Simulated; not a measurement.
A series of calculations on MgNH6OCl

### Relaxation

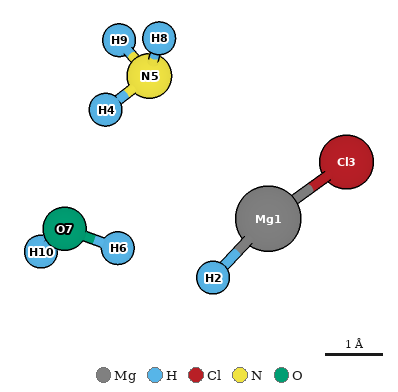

MgNH$_{6}$OCl, before the relaxation. Style: ball-and-stick. Shown from a free direction.

The run was meant to prepare an end point of a later path (reaction) calculation, from a guessed geometry; whether the relaxed structure still is that end point isn't judged here.

Theory: RKS r2SCAN-D4/STO-3G.

Input
```yaml
crystal:
  periodic: [false, false, false]
  atoms:
    - { symbol: Mg, position_ang: [-1.44642, 0.388755, -1.75071] }
    - { symbol: H, position_ang: [-0.567729, 1.712396, -1.255381] }
    - { symbol: Cl, position_ang: [-2.603203, -1.099336, -2.705647] }
    - { symbol: H, position_ang: [0.575463, -0.57278, 1.187308] }
    - { symbol: "N", position_ang: [-0.159974, -1.266344, 0.930187] }
    - { symbol: H, position_ang: [0.730175, 1.653048, 0.150557] }
    - { symbol: O, position_ang: [1.516933, 1.428158, 0.733598] }
    - { symbol: H, position_ang: [-0.651424, -1.40077, 1.855604] }
    - { symbol: H, position_ang: [0.404284, -2.159016, 0.871726] }
    - { symbol: H, position_ang: [2.201995, 1.315889, -0.017243] }
basis:
  gaussian: { orbitals: STO-3G }
hamiltonian:
  xc: r2scan
  dispersion: d4
relax:
  f_tol: 0.03
  max_steps: 50
output:
  orbitals: {}
```

Launched with:
```bash
dft run input.yaml --threads 1 --pin off --max-ram 2048MiB --backend cpu --events-out ev --progress --plain --runs-dir out
```

**Where does the relaxation end?**

The atom that moves furthest after the best rigid fit is Mg1 (0.98 Å). By element the largest moves are Mg 0.98 Å, H 0.66 Å, Cl 0.54 Å, N 0.52 Å, O 0.47 Å. Some distances before and after: Mg1–H8 4.104 → 2.622 Å, Mg1–H9 4.098 → 2.640 Å, Mg1–N5 3.403 → 1.966 Å, Mg1–H4 3.694 → 2.423 Å. New bonds form, among them: Mg1–N5 (3.40 → 1.97 Å). Bond angles that change, for instance: H2–Mg1–Cl3 169.7° → 136.4°, H4–N5–H9 101.5° → 109.9°, H4–N5–H8 101.3° → 108.6°. After 13 accepted moves (14 points after the start) the energy has fallen by 277.3 kJ/mol. Largest force component: 1.3 eV/Å at the start, 0.024 eV/Å at the end. The line search rejected the trial step at point 9 of the run, counted from 0. Cost: 57 s on 1 thread of Intel(R) Xeon(R) Processor @ 2.70GHz, on a shared host, peak memory 0.17 GiB.

The structure at the end:

```xyz
10

Mg   -1.0216   -0.0714   -0.9978
H    -0.2085    1.3639   -1.0295
Cl   -2.5159   -1.0176   -2.1742
H     0.5636   -0.0153    0.8344
N    -0.1504   -0.9162    0.5495
H     0.5168    1.4093   -0.1031
O     1.1256    1.1785    0.7923
H    -0.7467   -1.1439    1.3793
H     0.4136   -1.7871    0.4045
H     2.0235    0.9998    0.3446
```

After the run, drawn alike:

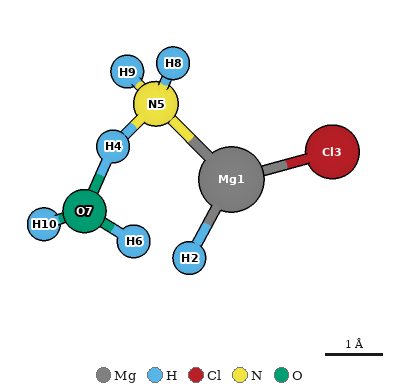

Limits of the set-up: STO-3G is a minimal basis, so the numbers are rough.

### Relaxation

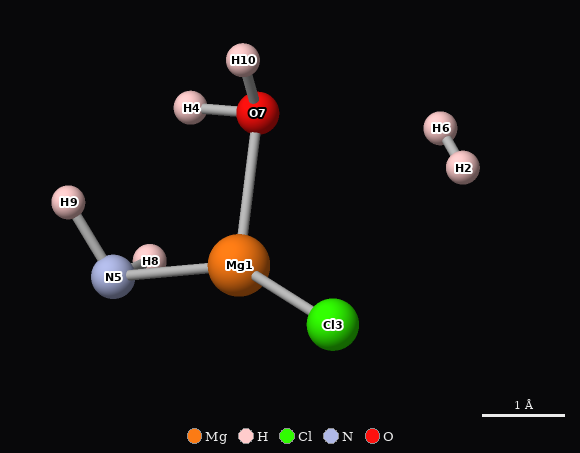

MgNH₆OCl, before the relaxation. Style: ball-and-stick. Shown at a tilt.

The run was meant to prepare an end point of a later path (reaction) calculation, from a guessed geometry; whether the relaxed structure still is that end point isn't judged here.

Method: RKS r2SCAN-D4/STO-3G.

Input file:
```yaml
crystal:
  periodic: [false, false, false]
  atoms:
    - { symbol: Mg, position_ang: [-0.659741, -0.559628, -0.538012] }
    - { symbol: H, position_ang: [-0.560107, 2.392848, -1.176907] }
    - { symbol: Cl, position_ang: [-1.320113, -0.03836, -2.485885] }
    - { symbol: H, position_ang: [1.036304, -0.152904, 0.896216] }
    - { symbol: "N", position_ang: [-0.549373, -1.837168, 1.054486] }
    - { symbol: H, position_ang: [-0.130614, 2.399857, -0.640134] }
    - { symbol: O, position_ang: [0.813811, 0.487842, 0.148893] }
    - { symbol: H, position_ang: [-0.792954, -1.225737, 1.898202] }
    - { symbol: H, position_ang: [0.500307, -1.963747, 1.256119] }
    - { symbol: H, position_ang: [1.66258, 0.496998, -0.412978] }
basis:
  gaussian: { orbitals: STO-3G }
hamiltonian:
  xc: r2scan
  dispersion: d4
relax:
  f_tol: 0.03
  max_steps: 50
```

Command:
```bash
dft run input.yaml --threads 1 --pin off --max-ram 2048MiB --backend cpu --events-out ev --progress --plain --runs-dir out
```

Q: What does the optimiser find from here?

A: The largest move after the best rigid fit is that of H6, 1.18 Å. Largest moves by element: H 1.18 Å, N 0.60 Å, O 0.59 Å, Mg 0.54 Å, Cl 0.26 Å. Near-neighbour distances that change, for instance: H4–N5 2.319 → 1.271 Å, H4–O7 1.009 → 1.258 Å, Mg1–N5 2.045 → 1.945 Å, Mg1–O7 1.934 → 1.865 Å. New bonds form, among them: H4–N5 (2.32 → 1.27 Å). Among the angles between lasting bonds that change: Cl3–Mg1–O7 115.5° → 141.7°, Mg1–O7–H4 95.0° → 73.7°, Mg1–N5–H8 104.2° → 124.5°. Over 22 accepted moves (24 points after the start) the energy falls by 1.508 eV. The largest force component goes from 1.8 to 0.008 eV/Å. The line search rejected the trial steps at points 14, 18 of the run, counted from 0. The forces were under the threshold at step 19 (counted from 0), but the run went on from there. The run took 98 s on 1 thread of Intel(R) Xeon(R) Processor @ 2.70GHz (shared host), peak memory 0.17 GiB.

History of the run:

| step | E − E(0), eV | largest force component, eV/Å | note |
| --- | --- | --- | --- |
| 0 | 0.0000 | 1.8028 |  |
| 1 | -0.2507 | 0.3689 |  |
| 2 | -0.2816 | 0.5615 |  |
| 3 | -0.2962 | 0.5550 |  |
| 4 | -0.3335 | 0.6204 |  |
| 5 | -0.4562 | 1.3212 |  |
| 6 | -0.7845 | 2.7458 |  |
| 7 | -1.2671 | 1.9100 |  |
| 8 | -1.4201 | 0.6607 |  |
| 9 | -1.4555 | 0.7814 |  |
| 10 | -1.4815 | 0.2662 |  |
| 11 | -1.4922 | 0.1389 |  |
| 12 | -1.4978 | 0.0884 |  |
| 13 | -1.5005 | 0.1596 |  |
| 14 | -1.4989 | 0.5015 | rejected |
| 15 | -1.5030 | 0.1170 |  |
| 16 | -1.5044 | 0.2050 |  |
| 17 | -1.5056 | 0.1146 |  |
| 18 | -1.5054 | 0.0979 | rejected |
| 19 | -1.5059 | 0.0106 |  |
| 20 | -1.5068 | 0.0298 |  |
| 21 | -1.5072 | 0.0651 |  |
| 22 | -1.5074 | 0.0348 |  |
| 23 | -1.5075 | 0.0135 |  |
| 24 | -1.5076 | 0.0080 |  |

The structure at the end:

```xyz
10

Mg   -0.2281   -0.2461   -0.4876
H    -1.0348    2.5343   -1.4907
Cl   -1.3604    0.0710   -2.2503
H     0.8629   -0.6286    1.0645
N    -0.1501   -1.3959    1.0796
H    -0.8705    3.1642   -1.1593
O     1.3311    0.3115    0.3716
H    -0.7486   -1.2794    1.9291
H     0.0808   -2.4156    1.0588
H     2.1179   -0.1152   -0.1157
```

After the run, drawn alike:

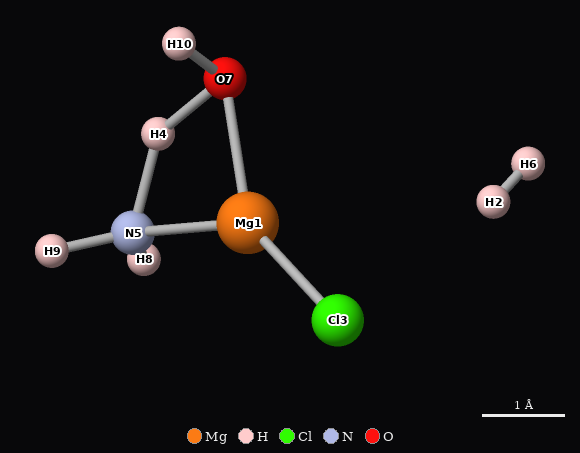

Limits of the set-up: the start holds two separate molecules, 2.3 Å apart at their closest, whose relative position is a soft coordinate; STO-3G is a minimal basis, so the numbers are rough.

### Path

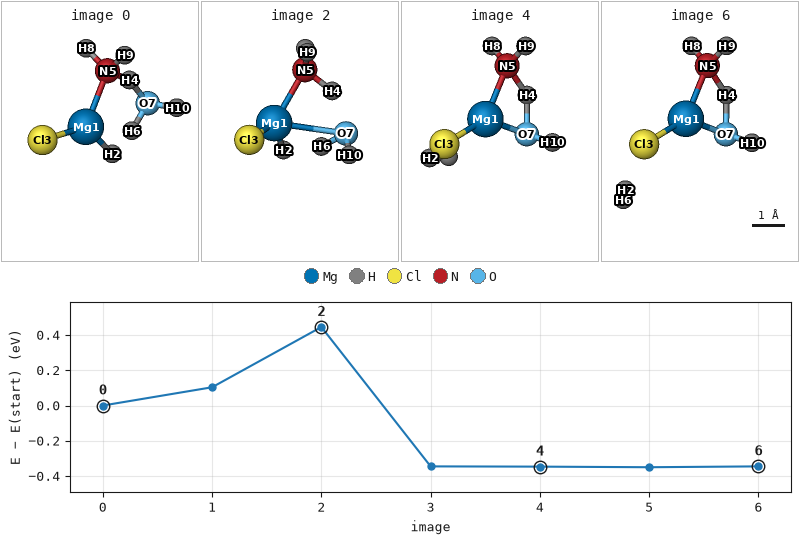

A search for the minimum-energy path of MgNH6OCl by the nudged elastic band. Images are numbered from 0 (start) to 6 (end). A ball-and-stick model, seen from a free direction.

These are results of RKS r2SCAN-D4/STO-3G, not measurements. Settings: 5 movable images; climbing image; force threshold 0.03 eV/Å; iteration limit 60; starting path through a guess of the saddle point.

### Describe the mechanism and the energy profile.

Breaking: H6–O7 (1.11 → 1.09 at the top → 3.92 Å), Mg1–H2 (1.65 → 1.64 at the top → 3.06 Å). Forming: H2–H6 (1.18 → 1.28 at the top → 0.73 Å), Mg1–O7 (3.06 → 2.36 at the top → 1.87 Å). The highest point, image 2, lies 0.45 eV above the start and 0.79 eV above the end; the end is at −0.35 eV relative to the start. Image 5 lies below both ends, at −0.35 eV, which points to an intermediate minimum that so few images don't resolve. The band converged in 27 iterations, with a climbing image at the top. At the top, the vibrational analysis gives one imaginary mode (320i cm⁻¹), as a transition state must have.

Limits of the set-up: STO-3G is a minimal basis, so the numbers are rough.

The run took 6.8 min on 1 thread of Intel(R) Xeon(R) Processor @ 2.70GHz, with other jobs on the host, peak memory 0.13 GiB.
